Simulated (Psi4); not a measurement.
## Single-point calculation, with input and output: GeH$_{4}$S$_{2}$

System: GeH$_{4}$S$_{2}$, SMILES [SH][GeH2][SH].
Method: wB97M-V/def2-TZVPP, RKS (Psi4 1.11).

The geometry was optimised with PBE0/def2-TZVP.

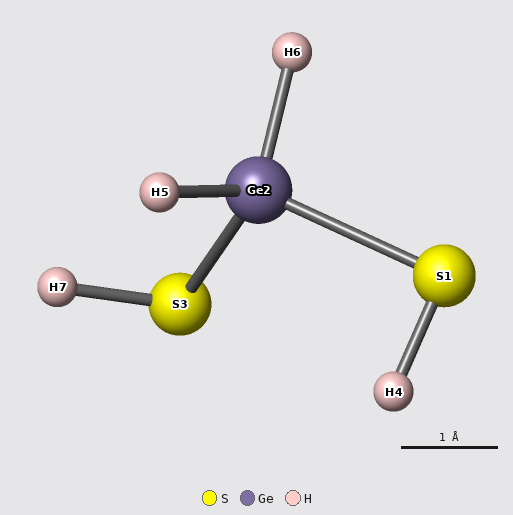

*The structure (ball-and-stick view, seen at a tilt; atoms are numbered from 1 in the order of the input). Sticks mark near contacts.*

The input (geh4s2.dat)
```
memory 3.3 GB

molecule {
  0 1
  S     -3.94895690     0.11465346    -0.73440993
  Ge     0.06655048     0.94611595     0.09476788
  S      2.00491060    -2.68060107     0.97291038
  H     -3.41465952    -1.46098506    -2.65157866
  H      1.42771454     2.16802987    -2.16083190
  H     -0.01209614     2.72432934     2.38506114
  H      4.20506960    -1.94661255    -0.05875159
  units au
  symmetry c1
}

set scf_type df
set dft_radial_points 99
set dft_spherical_points 590
set dft_vv10_postscf true

energy("wb97m-v/def2-TZVPP")
```

Machine: 2 threads of AMD EPYC (Zen 3), 176 GiB of memory available, shared host.

Run as:
```bash
psi4 -n 2 geh4s2.dat geh4s2.out
```

The program's output
```
Psi4 1.11 release

   => Loading Basis Set <=

    Name: DEF2-TZVPP
    Role: ORBITAL
    Keyword: BASIS

         ---------------------------------------------------------
                                   SCF
                              RKS Reference
                        2 Threads,   3147 MiB Core
         ---------------------------------------------------------

  ==> Geometry <==

    Molecular point group: c1
    Full point group: C1

    Geometry (in Bohr), charge = 0, multiplicity = 1:

       Center              X                  Y                   Z               Mass
    ------------   -----------------  -----------------  -----------------  -----------------
         S           -3.561263338369     0.189385855804    -0.819860533511    31.972071174400
         GE           0.454244041631     1.020848345804     0.009317276489    73.921177761000
         S            2.392604161631    -2.605868674196     0.887459776489    31.972071174400
         H           -3.026965958369    -1.386252664196    -2.737029263511     1.007825032230
         H            1.815408101631     2.242762265804    -2.246282503511     1.007825032230
         H            0.375597421631     2.799061735804     2.299610536489     1.007825032230
         H            4.592763161631    -1.871880154196    -0.144202193511     1.007825032230

  Running in c1 symmetry.

  Rotational constants: A =      0.24354  B =      0.07650  C =      0.06031 [cm^-1]
  Rotational constants: A =   7301.10242  B =   2293.36781  C =   1808.18428 [MHz]
  Nuclear repulsion =  345.400469356647534

  Charge       = 0
  Multiplicity = 1
  Electrons    = 68
  Nalpha       = 34
  Nbeta        = 34

  ==> Algorithm <==

  SCF Algorithm Type is DF.
  DIIS enabled.
  MOM disabled.
  Fractional occupation disabled.
  Guess Type is SAD.
  Energy threshold   = 1.00e-06
  Density threshold  = 1.00e-06
  Integral threshold = 1.00e-12

  ==> Primary Basis <==

  Basis Set: DEF2-TZVPP
    Blend: DEF2-TZVPP
    Number of shells: 68
    Number of basis functions: 188
    Number of Cartesian functions: 211
    Spherical Harmonics?: true
    Max angular momentum: 3

  ==> DFT Potential <==

   => LibXC <=

    Version 7.1.2

   => Composite Functional: WB97M-V <=

    wB97M-V Hyb-GGA Exchange-Correlation Functional

    Deriv               =              1
    GGA                 =           TRUE
    Meta                =           TRUE

    Exchange Hybrid     =           TRUE
    MP2 Hybrid          =          FALSE

   => Exchange-Correlation Functionals <=

    1.0000   wB97M-V exchange-correlation functional

   => Exact (HF) Exchange <=

    0.8500            HF,LR [omega = 0.3000]
    0.1500               HF

   => LibXC Density Thresholds  <==

    XC_HYB_MGGA_XC_WB97M_V:  1.00E-13

   => VV10 Non-Local Parameters <=

    VV10 B              =     6.0000E+00
    VV10 C              =     1.0000E-02

   => Molecular Quadrature <=

    Radial Scheme          =       TREUTLER
    Pruning Scheme         =           NONE
    Nuclear Scheme         =       TREUTLER

    Blocking Scheme        =         OCTREE
    BS radius alpha        =              1
    Pruning alpha          =              1
    Radial Points          =             99
    Spherical Points       =            590
    Total Points           =         385476
    Total Blocks           =           2778
    Max Points             =            256
    Max Functions          =            177
    Weights Tolerance      =       1.00E-15

   => Loading Basis Set <=

    Name: (DEF2-TZVPP AUX)
    Role: JKFIT
    Keyword: DF_BASIS_SCF

  ==> Integral Setup <==

  DFHelper Memory: AOs need 0.453 GiB; user supplied 0.453 GiB.
  SCF_SUBTYPE=INCORE selected. In-core MEM_DF algorithm will be used.
  Using in-core AOs.

  ==> MemDFJK: Density-Fitted J/K Matrices <==

    J tasked:                   Yes
    K tasked:                   Yes
    wK tasked:                  Yes
    Omega:                3.000E-01
    Memory [MiB]:               463
    Algorithm:                 Core
    Schwarz Cutoff:           1E-12
    Mask sparsity (%):       5.9925
    Fitting Condition:        1E-10

   => Auxiliary Basis Set <=

  Basis Set: (DEF2-TZVPP AUX)
    Blend: DEF2-UNIVERSAL-JKFIT
    Number of shells: 160
    Number of basis functions: 594
    Number of Cartesian functions: 761
    Spherical Harmonics?: true
    Max angular momentum: 5

  Cached 50.0% of DFT collocation blocks in 1.725 [GiB].

  Minimum eigenvalue in the overlap matrix is 2.7352555856E-03.
  Reciprocal condition number of the overlap matrix is 5.4162699050E-04.
    Using symmetric orthogonalization.

  ==> Pre-Iterations <==

  SCF Guess: Superposition of Atomic Densities via on-the-fly atomic UHF (no occupation information).

   -------------------------
    Irrep   Nso     Nmo
   -------------------------
     A        188     188
   -------------------------
    Total     188     188
   -------------------------

  VV10: post-SCF option active

  ==> Iterations <==

                           Total Energy        Delta E     RMS |[F,P]|

   @DF-RKS iter SAD: -2872.46276415804414   -2.87246e+03   0.00000e+00
   @DF-RKS iter   1: -2874.44885145470471   -1.98609e+00   1.61678e-02 ADIIS/DIIS
   @DF-RKS iter   2: -2872.84096465109951    1.60789e+00   2.63402e-02 ADIIS/DIIS
   @DF-RKS iter   3: -2875.96551621146500   -3.12455e+00   9.59442e-04 ADIIS/DIIS
   @DF-RKS iter   4: -2875.97296138714410   -7.44518e-03   2.10360e-04 ADIIS/DIIS
   @DF-RKS iter   5: -2875.97354448453052   -5.83097e-04   4.95616e-05 DIIS
   @DF-RKS iter   6: -2875.97362072591795   -7.62414e-05   1.30730e-05 DIIS
   @DF-RKS iter   7: -2875.97363061690112   -9.89098e-06   3.58484e-06 DIIS
   @DF-RKS iter   8: -2875.97363123282366   -6.15923e-07   1.06286e-06 DIIS
   @DF-RKS iter   9: -2875.97363129294354   -6.01199e-08   3.07991e-07 DIIS
  Energy and wave function converged.

  ==> Computing Non-Self-Consistent VV10 Energy Correction <==

  ==> Post-Iterations <==

   Electrons on quadrature grid:
      Ntotal   =   67.9999998151 ; deviation = -1.849e-07

    Orbital Energies [Eh]
    ---------------------

    Doubly Occupied:

       1A   -399.375502     2A    -89.190607     3A    -89.189700
       4A    -50.102593     5A    -44.507099     6A    -44.506599
       7A    -44.505985     8A     -8.120800     9A     -8.119803
      10A     -6.437252    11A     -6.029993    12A     -6.029056
      13A     -6.027661    14A     -6.026645    15A     -6.023129
      16A     -6.022092    17A     -4.573282    18A     -4.571817
      19A     -4.569982    20A     -1.368102    21A     -1.367649
      22A     -1.365865    23A     -1.364451    24A     -1.363742
      25A     -0.870454    26A     -0.841846    27A     -0.659565
      28A     -0.520852    29A     -0.516580    30A     -0.460835
      31A     -0.428962    32A     -0.422622    33A     -0.365798
      34A     -0.352674

    Virtual:

      35A      0.053315    36A      0.071010    37A      0.074120
      38A      0.094741    39A      0.110977    40A      0.131995
      41A      0.216110    42A      0.234485    43A      0.238676
      44A      0.248600    45A      0.251623    46A      0.284184
      47A      0.293044    48A      0.312818    49A      0.314471
      50A      0.347626    51A      0.354697    52A      0.361744
      53A      0.379277    54A      0.394404    55A      0.432653
      56A      0.451939    57A      0.465605    58A      0.473559
      59A      0.512710    60A      0.522879    61A      0.533768
      62A      0.563223    63A      0.571328    64A      0.589054
      65A      0.615543    66A      0.627563    67A      0.685011
      68A      0.708938    69A      0.743157    70A      0.803224
      71A      0.826248    72A      0.878442    73A      0.899632
      74A      0.908301    75A      0.938995    76A      0.952485
      77A      0.963003    78A      0.989342    79A      1.003422
      80A      1.026767    81A      1.055216    82A      1.087711
      83A      1.130320    84A      1.182127    85A      1.256646
      86A      1.277404    87A      1.286766    88A      1.296721
      89A      1.306806    90A      1.361192    91A      1.369824
      92A      1.378672    93A      1.398834    94A      1.521813
      95A      1.545879    96A      1.552365    97A      1.566448
      98A      1.617902    99A      1.621900   100A      1.632886
     101A      1.657993   102A      1.667821   103A      1.683052
     104A      1.696590   105A      1.739678   106A      1.779600
     107A      1.789237   108A      1.839652   109A      1.843643
     110A      1.877679   111A      1.890163   112A      1.900919
     113A      1.914918   114A      1.974170   115A      1.981912
     116A      1.983522   117A      2.019103   118A      2.091504
     119A      2.114802   120A      2.131150   121A      2.157961
     122A      2.341284   123A      2.386693   124A      2.454992
     125A      2.501896   126A      2.516547   127A      2.538536
     128A      2.619575   129A      2.645525   130A      2.769930
     131A      2.794925   132A      2.898803   133A      2.907034
     134A      2.960827   135A      3.266038   136A      3.279100
     137A      3.315364   138A      3.352464   139A      3.364083
     140A      3.368724   141A      3.377297   142A      3.399909
     143A      3.562096   144A      3.593947   145A      3.625392
     146A      3.638521   147A      3.651550   148A      3.679664
     149A      3.728847   150A      3.777687   151A      3.813678
     152A      3.835305   153A      3.948275   154A      3.992013
     155A      4.008794   156A      4.022281   157A      4.026573
     158A      4.037439   159A      4.059505   160A      4.087899
     161A      4.118141   162A      4.149534   163A      4.384068
     164A      4.520822   165A      4.610173   166A      4.628193
     167A      4.775206   168A      4.787803   169A      5.054155
     170A      6.306350   171A      6.868532   172A      6.872546
     173A      6.882281   174A      6.888066   175A      6.892165
     176A      6.907277   177A      6.953843   178A      6.969174
     179A      7.337799   180A      7.359151   181A      9.015150
     182A      9.017506   183A      9.264230   184A      9.298525
     185A      9.388365   186A      9.397443   187A     19.989085
     188A     20.048125

    Final Occupation by Irrep:
              A
    DOCC [    34 ]
    NA   [    34 ]
    NB   [    34 ]

  @DF-RKS Final Energy: -2875.69417525614881

   => Energetics <=

    Nuclear Repulsion Energy =            345.4004693566475339
    One-Electron Energy =               -4685.9690118966618684
    Two-Electron Energy =                1568.0185691435167428
    DFT Exchange-Correlation Energy =    -103.4236100436250751
    Empirical Dispersion Energy =           0.0000000000000000
    VV10 Nonlocal Energy =                  0.2794081839736135
    Total Energy =                      -2875.6941752561488101

Computation Completed

Properties will be evaluated at   0.000000,   0.000000,   0.000000 [a0]

Properties computed using the SCF density matrix

 Multipole Moments:

 ------------------------------------------------------------------------------------
     Multipole            Electronic (a.u.)      Nuclear  (a.u.)        Total (a.u.)
 ------------------------------------------------------------------------------------

 L = 1.  Multiply by 2.5417464519 to convert [e a0] to [Debye]
 Dipole X            :          0.8750001           -0.4059348            0.4690653
 Dipole Y            :          4.5139940           -4.2128868            0.3011071
 Dipole Z            :          1.1039772           -1.4481627           -0.3441855
 Magnitude           :                                                    0.6550965

 ------------------------------------------------------------------------------------

	total time  =         41 seconds =       0.68 minutes

    Psi4 run time: 0:00:41.46
```

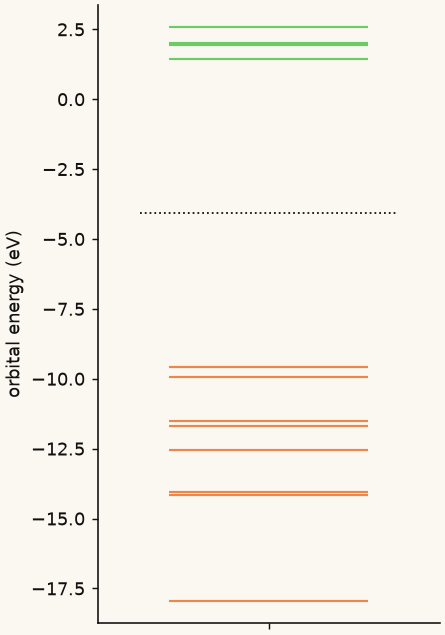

*Orbital energies near the frontier; the dotted line parts filled from empty levels, and levels within 0.02 eV of each other stand side by side.*

Highest filled −9.60 eV, lowest empty 1.45 eV, 11.05 eV apart.

Summary

| quantity | value |
| --- | --- |
| outcome | converged |
| total energy | −2875.694175 hartree |
| basis functions | 188 |
| HOMO | −9.60 eV |
| LUMO | 1.45 eV |
| dipole moment | 1.67 D |
| wall time | 43 s (CPU time 2.6 min) |
| peak memory | 2.5 GiB |
